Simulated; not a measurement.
Run report: AlOF, single-point calculation

System: AlOF.
Method: SVWN5/def2-TZVPP, RKS.

The geometry was optimised with r2SCAN/def2-SVP.

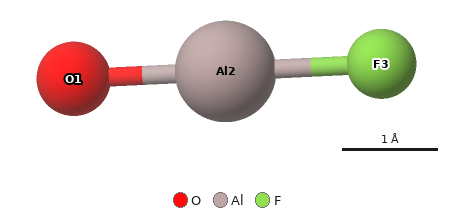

The input geometry (ball-and-stick view, seen at a tilt; atoms are numbered from 1 in the order of the input). Sticks mark near contacts.

**Input file**
```yaml
crystal:
  periodic: [false, false, false]
  atoms:
    - {symbol: O, position_ang: [0.835756, 0.886314, 1.235382]}
    - {symbol: Al, position_ang: [0.447907, -0.380153, 0.329012]}
    - {symbol: F, position_ang: [0.049636, -1.680862, -0.601794]}
basis:
  gaussian: {orbitals: def2-TZVPP}
hamiltonian: {xc: {name: SVWN5}}
```

Launch command:
```bash
dft run in.yaml --threads 1 --pin off --max-ram 3480MiB --events-out events.jsonl --progress --plain --runs-dir runs
```

**What the program printed**
```
Functional definition: SVWN5
  name "SVWN5"
  exchange = slater_x
  correlation = vwn5_c
576 factors; their error is unknown
mean field evaluation 1: about -11289.8558 eV, gradient 9.0e1 eV
mean field evaluation 2: about -11107.2217 eV, gradient 2.0e2 eV
mean field evaluation 4: about -11302.0480 eV, gradient 3.3e1 eV
mean field evaluation 8: about -11304.6211 eV, gradient 1.4e0 eV
mean field evaluation 16: about -11304.6180 eV, gradient 1.3e-4 eV
mean field -11304.61800186 eV, -415.4370490232 hartree, gradient 1.1e-5 eV, S^2 0.000000; 0 other end points of the search recorded, 0 dependent functions left out
reference -11304.61803496 eV, -415.4370502394 hartree; 15, 15 occupied and 89, 89 virtual orbitals, 576 factors
Total energy: -11304.61803496 eV, -415.4370502394 hartree
```

**Key numbers**

```csv
quantity,value
outcome,converged
total energy,−415.437050 hartree
basis functions,104
SCF solution under orbital rotations,stable
hardware,"1 thread of Arm Neoverse V2, 112 GiB of memory available, shared host"
wall time,0.62 s
peak memory,0.096 GiB
```
